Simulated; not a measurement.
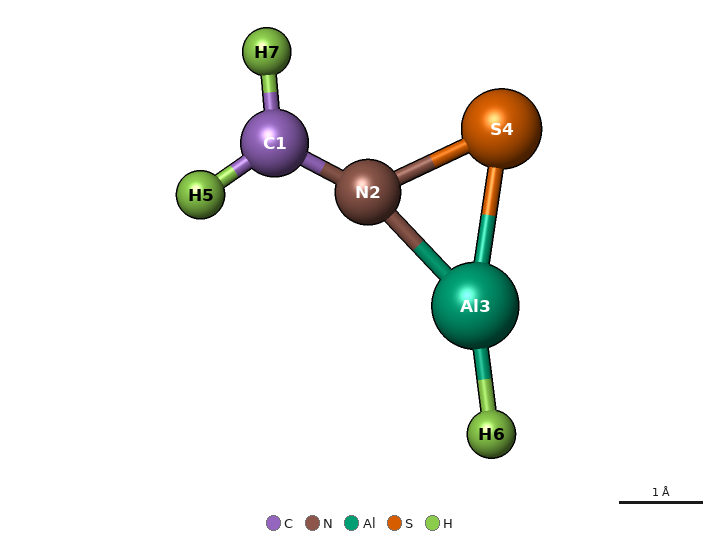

Orthographic view with a scale bar. Charge +1, singlet. The geometry was computed by an optimisation with PBE-D4/def2-SVP. No frequency run is at hand to confirm it as a minimum.

Reconstruct the coordinates (Å) as seen: x to the right, y up, z towards the viewer, origin at the mean of the atomic positions.

```xyz
7
CH3AlNS
C   -1.13   0.78   0.15
N    0.00   0.18  -0.01
Al   1.29  -1.19  -0.16
S    1.61   0.95  -0.31
H   -2.03   0.15   0.33
H    1.49  -2.74  -0.11
H   -1.23   1.88   0.11
```

Cost: a run of the calculation behind this (7 atoms in its input) needed 20 s on 2 threads of Arm Neoverse V2. The host was shared, and the program was a development build.
